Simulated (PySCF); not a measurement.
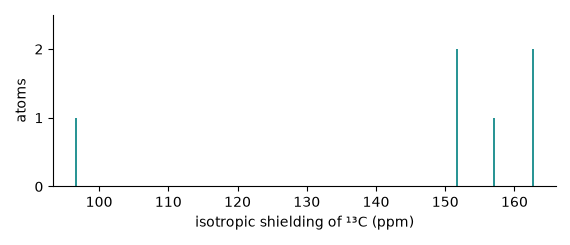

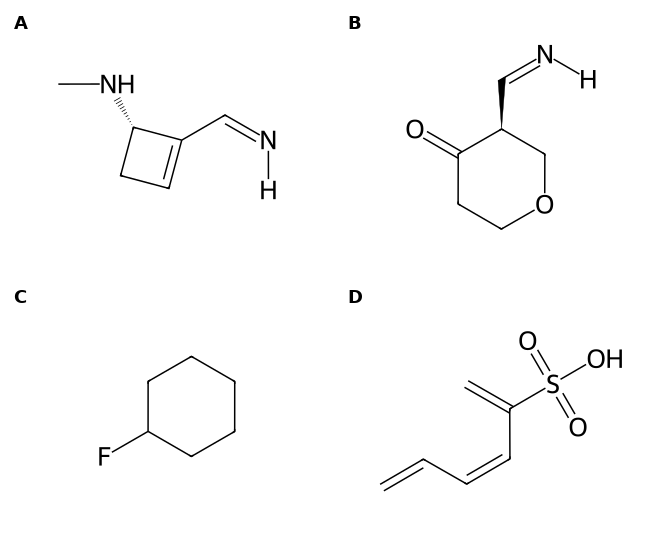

The sticks are computed shieldings of one of the molecules, for one fixed geometry (GFN2-xTB) with near-equal lines merged to their mean. Low shielding means a high chemical shift. Method: GIAO PBE0/pcSseg-1 NMR shielding, non-relativistic, gas phase (PySCF 2.14.0).

### Match the spectrum to a structure.

C, `FC1CCCCC1`. Its 6 C atoms give lines at 96.7, 151.6 (2 atoms), 157.0, 162.7 (2 atoms) ppm.

Cost: 4 timed runs behind this (PBE0/pcSseg-1 NMR shielding; inputs of 18 atoms) took 45 to 82 s of wall time each, on one thread of Arm Neoverse N1. The hosts were shared, so the times are rough.
